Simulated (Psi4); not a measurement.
## Run report: CHClNSi, single-point calculation

The run: single-point calculation of CHClNSi, multiplicity 2. Method and program: PBE/cc-pVTZ, UKS (Psi4 1.11).

The geometry comes from this level: PBE0-D4/def2-TZVP.

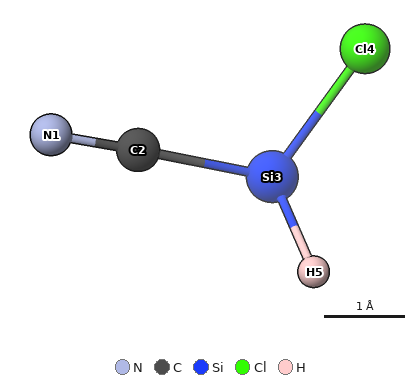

Figure 1. The structure as given in the input (ball-and-stick view, seen on its broad side; atoms are numbered from 1 in the order of the input).

### Input file (job.in)
```
memory 1600 MB

molecule m {
  0 2
  N     -1.370200     0.130500    -1.827500
  C     -0.756100     0.007500    -0.858000
  Si     0.105400    -0.310100     0.730000
  Cl     2.040100    -0.810700     0.347000
  H      0.030700     0.909000     1.567100
  units angstrom
  symmetry c1
}

set basis cc-pVTZ
set reference uks
set scf_type df
set level_shift 0.5

e, wfn = energy('pbe', return_wfn=True)
```

Launch command:
```bash
psi4 -n 1 job.in job.out
```

### Output
```
Psi4 1.11 release

   => Loading Basis Set <=

    Name: CC-PVTZ
    Role: ORBITAL
    Keyword: BASIS

         ---------------------------------------------------------
                                   SCF
                              UKS Reference
                        1 Threads,   1525 MiB Core
         ---------------------------------------------------------

  ==> Geometry <==

    Molecular point group: c1
    Full point group: C1

    Geometry (in Angstrom), charge = 0, multiplicity = 2:

       Center              X                  Y                   Z               Mass
    ------------   -----------------  -----------------  -----------------  -----------------
         N           -1.882218157354     0.510587174624    -1.808047226530    14.003074004430
         C           -1.268118157354     0.387587174624    -0.838547226530    12.000000000000
         SI          -0.406618157354     0.069987174624     0.749452773470    27.976926534650
         CL           1.528081842646    -0.430612825376     0.366452773470    34.968852682000
         H           -0.481318157354     1.289087174624     1.586552773470     1.007825032230

  Running in c1 symmetry.

  Rotational constants: A =      0.44657  B =      0.08033  C =      0.06879 [cm^-1]
  Rotational constants: A =  13387.95075  B =   2408.22712  C =   2062.30139 [MHz]
  Nuclear repulsion =  165.292693087771681

  Charge       = 0
  Multiplicity = 2
  Electrons    = 45
  Nalpha       = 23
  Nbeta        = 22

  ==> Algorithm <==

  SCF Algorithm Type is DF.
  DIIS enabled.
  MOM disabled.
  Fractional occupation disabled.
  Guess Type is SAD.
  Energy threshold   = 1.00e-06
  Density threshold  = 1.00e-06
  Integral threshold = 1.00e-12

  ==> Primary Basis <==

  Basis Set: CC-PVTZ
    Blend: CC-PVTZ
    Number of shells: 50
    Number of basis functions: 142
    Number of Cartesian functions: 163
    Spherical Harmonics?: true
    Max angular momentum: 3

  ==> DFT Potential <==

   => LibXC <=

    Version 7.1.2

   => Composite Functional: PBE <=

    PBE GGA Exchange-Correlation Functional

    Deriv               =              1
    GGA                 =           TRUE
    Meta                =          FALSE

    Exchange Hybrid     =          FALSE
    MP2 Hybrid          =          FALSE

   => Exchange Functionals <=

    1.0000     XC_GGA_X_PBE

   => Correlation Functionals <=

    1.0000     XC_GGA_C_PBE

   => LibXC Density Thresholds  <==

    XC_GGA_C_PBE:  1.00E-12
    XC_GGA_X_PBE:  1.00E-15

   => Molecular Quadrature <=

    Radial Scheme          =       TREUTLER
    Pruning Scheme         =           NONE
    Nuclear Scheme         =       TREUTLER

    Blocking Scheme        =         OCTREE
    BS radius alpha        =              1
    Pruning alpha          =              1
    Radial Points          =             75
    Spherical Points       =            302
    Total Points           =         107756
    Total Blocks           =            890
    Max Points             =            256
    Max Functions          =            142
    Weights Tolerance      =       1.00E-15

   => Loading Basis Set <=

    Name: (CC-PVTZ AUX)
    Role: JKFIT
    Keyword: DF_BASIS_SCF

  ==> Integral Setup <==

  DFHelper Memory: AOs need 0.069 GiB; user supplied 0.762 GiB.
  SCF_SUBTYPE=INCORE selected. In-core MEM_DF algorithm will be used.
  Using in-core AOs.

  ==> MemDFJK: Density-Fitted J/K Matrices <==

    J tasked:                   Yes
    K tasked:                    No
    wK tasked:                   No
    Memory [MiB]:               779
    Algorithm:                 Core
    Schwarz Cutoff:           1E-12
    Mask sparsity (%):       1.4184
    Fitting Condition:        1E-10

   => Auxiliary Basis Set <=

  Basis Set: (CC-PVTZ AUX)
    Blend: CC-PVTZ-JKFIT
    Number of shells: 134
    Number of basis functions: 430
    Number of Cartesian functions: 517
    Spherical Harmonics?: true
    Max angular momentum: 4

  Cached 100.0% of DFT collocation blocks in 0.356 [GiB].

  Minimum eigenvalue in the overlap matrix is 1.1083399755E-03.
  Reciprocal condition number of the overlap matrix is 2.2523684725E-04.
    Using symmetric orthogonalization.

  ==> Pre-Iterations <==

  SCF Guess: Superposition of Atomic Densities via on-the-fly atomic UHF (no occupation information).

   -------------------------
    Irrep   Nso     Nmo
   -------------------------
     A        142     142
   -------------------------
    Total     142     142
   -------------------------

  ==> Iterations <==

                           Total Energy        Delta E     RMS |[F,P]|

   @DF-UKS iter SAD:  -842.33047122030405   -8.42330e+02   0.00000e+00
   @DF-UKS iter   1:  -842.42722713028513   -9.67559e-02   5.59149e-03 ADIIS/DIIS
   @DF-UKS iter   2:  -839.14326927602076    3.28396e+00   1.53501e-02 ADIIS/DIIS/SHIFT
   @DF-UKS iter   3:  -841.12643322757162   -1.98316e+00   1.02266e-02 ADIIS/DIIS/SHIFT
   @DF-UKS iter   4:  -841.92459052286972   -7.98157e-01   6.83751e-03 ADIIS/DIIS
   @DF-UKS iter   5:  -842.64252012305587   -7.17930e-01   2.86065e-03 ADIIS/DIIS
   @DF-UKS iter   6:  -842.73700388113843   -9.44838e-02   1.29928e-03 ADIIS/DIIS
   @DF-UKS iter   7:  -842.74531321956533   -8.30934e-03   1.03084e-03 ADIIS/DIIS
   @DF-UKS iter   8:  -842.75497360772931   -9.66039e-03   1.71913e-04 ADIIS/DIIS
   @DF-UKS iter   9:  -842.75528355612801   -3.09948e-04   5.78462e-05 DIIS
   @DF-UKS iter  10:  -842.75532127096494   -3.77148e-05   1.91073e-05 DIIS
   @DF-UKS iter  11:  -842.75532513265614   -3.86169e-06   7.87315e-06 DIIS
   @DF-UKS iter  12:  -842.75532581086327   -6.78207e-07   2.65643e-06 DIIS
   @DF-UKS iter  13:  -842.75532590818693   -9.73237e-08   1.00615e-06 DIIS
   @DF-UKS iter  14:  -842.75532593000503   -2.18181e-08   3.46535e-07 DIIS
  Energy and wave function converged.

  ==> Post-Iterations <==

   Electrons on quadrature grid:
      Nalpha   =   22.9999941171 ; deviation = -5.883e-06
      Nbeta    =   21.9999977818 ; deviation = -2.218e-06
      Ntotal   =   44.9999918989 ; deviation = -8.101e-06

   @Spin Contamination Metric:   2.487899479E-03
   @S^2 Expected:                7.500000000E-01
   @S^2 Observed:                7.524878995E-01
   @S   Expected:                5.000000000E-01
   @S   Observed:                5.000000000E-01

    Orbital Energies [Eh]
    ---------------------

    Alpha Occupied:

       1A   -100.730290     2A    -65.510866     3A    -14.008628
       4A     -9.926853     5A     -9.215184     6A     -7.037686
       7A     -7.031977     8A     -7.030834     9A     -5.135428
      10A     -3.548797    11A     -3.546842    12A     -3.544243
      13A     -0.844354    14A     -0.791467    15A     -0.559492
      16A     -0.431483    17A     -0.391000    18A     -0.351873
      19A     -0.336331    20A     -0.328857    21A     -0.326428
      22A     -0.312629    23A     -0.224683

    Alpha Virtual:

      24A     -0.086931    25A     -0.056859    26A     -0.007020
      27A      0.007848    28A      0.030966    29A      0.077000
      30A      0.121340    31A      0.139510    32A      0.158840
      33A      0.175084    34A      0.200355    35A      0.216034
      36A      0.245376    37A      0.280339    38A      0.284064
      39A      0.295877    40A      0.311396    41A      0.346350
      42A      0.360830    43A      0.373003    44A      0.393412
      45A      0.424085    46A      0.456314    47A      0.462797
      48A      0.497801    49A      0.527200    50A      0.545306
      51A      0.549028    52A      0.555447    53A      0.567633
      54A      0.634021    55A      0.676546    56A      0.722924
      57A      0.795974    58A      0.818543    59A      0.850431
      60A      0.863758    61A      0.876246    62A      0.928105
      63A      0.940341    64A      0.973341    65A      0.987412
      66A      1.014191    67A      1.046147    68A      1.084399
      69A      1.101864    70A      1.149452    71A      1.222391
      72A      1.230925    73A      1.296425    74A      1.315434
      75A      1.355422    76A      1.368740    77A      1.414357
      78A      1.658159    79A      1.682047    80A      1.775540
      81A      1.815927    82A      1.821779    83A      1.876369
      84A      1.888181    85A      1.921471    86A      1.942940
      87A      1.961539    88A      1.972052    89A      1.984013
      90A      2.031031    91A      2.043874    92A      2.071409
      93A      2.095249    94A      2.127582    95A      2.145822
      96A      2.168452    97A      2.230899    98A      2.276803
      99A      2.351519   100A      2.409335   101A      2.424265
     102A      2.571331   103A      2.578957   104A      2.717775
     105A      2.743679   106A      2.802429   107A      2.837831
     108A      2.847807   109A      2.876535   110A      2.899222
     111A      2.959271   112A      3.084318   113A      3.128469
     114A      3.208496   115A      3.229781   116A      3.278372
     117A      3.367655   118A      3.381770   119A      3.400716
     120A      3.452841   121A      3.517312   122A      3.778113
     123A      3.844557   124A      3.851688   125A      3.861839
     126A      3.901203   127A      3.994003   128A      4.171487
     129A      4.359105   130A      4.373305   131A      4.483689
     132A      4.488604   133A      4.687278   134A      4.835833
     135A      4.841936   136A      4.855624   137A      5.418363
     138A      5.551372   139A      5.560082   140A      5.588630
     141A      6.617935   142A     14.427527

    Beta Occupied:

       1A   -100.729624     2A    -65.508305     3A    -14.006828
       4A     -9.926819     5A     -9.214523     6A     -7.036847
       7A     -7.030534     8A     -7.030413     9A     -5.132004
      10A     -3.544804    11A     -3.542315    12A     -3.540564
      13A     -0.841305    14A     -0.787821    15A     -0.548807
      16A     -0.425582    17A     -0.384922    18A     -0.342186
      19A     -0.332814    20A     -0.325660    21A     -0.322692
      22A     -0.310199

    Beta Virtual:

      23A     -0.167461    24A     -0.078419    25A     -0.041854
      26A      0.010882    27A      0.016937    28A      0.047240
      29A      0.085830    30A      0.133734    31A      0.145763
      32A      0.175468    33A      0.195805    34A      0.222002
      35A      0.224998    36A      0.257601    37A      0.290060
      38A      0.292866    39A      0.306083    40A      0.316355
      41A      0.354167    42A      0.365680    43A      0.380214
      44A      0.407870    45A      0.429368    46A      0.459351
      47A      0.473784    48A      0.507635    49A      0.535489
      50A      0.549467    51A      0.556406    52A      0.563111
      53A      0.579554    54A      0.643806    55A      0.685825
      56A      0.738129    57A      0.805326    58A      0.829736
      59A      0.863463    60A      0.880473    61A      0.902094
      62A      0.946169    63A      0.953060    64A      0.991621
      65A      1.015523    66A      1.029967    67A      1.074017
      68A      1.097158    69A      1.112125    70A      1.172527
      71A      1.243787    72A      1.257188    73A      1.312286
      74A      1.335548    75A      1.365197    76A      1.390567
      77A      1.421520    78A      1.667161    79A      1.684218
      80A      1.777725    81A      1.819778    82A      1.825556
      83A      1.881522    84A      1.890729    85A      1.925691
      86A      1.953104    87A      1.965550    88A      1.980862
      89A      1.989044    90A      2.038248    91A      2.048330
      92A      2.078559    93A      2.104194    94A      2.133343
      95A      2.149603    96A      2.172490    97A      2.238051
      98A      2.283341    99A      2.355728   100A      2.418130
     101A      2.430284   102A      2.571071   103A      2.579205
     104A      2.723144   105A      2.746920   106A      2.806306
     107A      2.842348   108A      2.850885   109A      2.877971
     110A      2.898781   111A      2.962792   112A      3.091854
     113A      3.133974   114A      3.212829   115A      3.239676
     116A      3.288189   117A      3.372828   118A      3.388357
     119A      3.404801   120A      3.463007   121A      3.524978
     122A      3.788670   123A      3.853225   124A      3.858582
     125A      3.871844   126A      3.911834   127A      4.002536
     128A      4.177102   129A      4.366508   130A      4.380862
     131A      4.489166   132A      4.494036   133A      4.698613
     134A      4.838818   135A      4.847480   136A      4.858958
     137A      5.421915   138A      5.556329   139A      5.561419
     140A      5.591350   141A      6.620473   142A     14.430428

    Final Occupation by Irrep:
              A
    DOCC [    22 ]
    SOCC [     1 ]
    NA   [    23 ]
    NB   [    22 ]

  @DF-UKS Final Energy:  -842.75532593000503

   => Energetics <=

    Nuclear Repulsion Energy =            165.2926930877716813
    One-Electron Energy =               -1490.5609741232169654
    Two-Electron Energy =                 543.8402532057457393
    DFT Exchange-Correlation Energy =     -61.3272981003053488
    Empirical Dispersion Energy =           0.0000000000000000
    VV10 Nonlocal Energy =                  0.0000000000000000
    Total Energy =                       -842.7553259300050286

  UHF NO Occupations:
  HONO-2 :   21  A 1.9997952
  HONO-1 :   22  A 1.9992313
  HONO-0 :   23  A 1.0000000
  LUNO+0 :   24  A 0.0007687
  LUNO+1 :   25  A 0.0002048
  LUNO+2 :   26  A 0.0001367
  LUNO+3 :   27  A 0.0000768

Computation Completed

Properties will be evaluated at   0.000000,   0.000000,   0.000000 [a0]

Properties computed using the SCF density matrix

 Multipole Moments:

 ------------------------------------------------------------------------------------
     Multipole            Electronic (a.u.)      Nuclear  (a.u.)        Total (a.u.)
 ------------------------------------------------------------------------------------

 L = 1.  Multiply by 2.5417464519 to convert [e a0] to [Debye]
 Dipole X            :          2.2380803           -1.8534757            0.3846047
 Dipole Y            :         -1.6666386            1.6027199           -0.0639187
 Dipole Z            :         -0.1053946            1.1734723            1.0680777
 Magnitude           :                                                    1.1370120

 ------------------------------------------------------------------------------------

	total time  =         16 seconds =       0.27 minutes

    Psi4 run time: 0:00:16.41
```

### Summary

```tsv
quantity	value
outcome	converged
total energy	−842.755326 hartree
basis functions	142
⟨S²⟩	0.752
dipole moment	2.89 D
hardware	1 thread of Intel Xeon @ 2.50GHz (Skylake/Cascade Lake), 64 GiB of memory available, shared host
wall time	18 s
peak memory	0.72 GiB
```
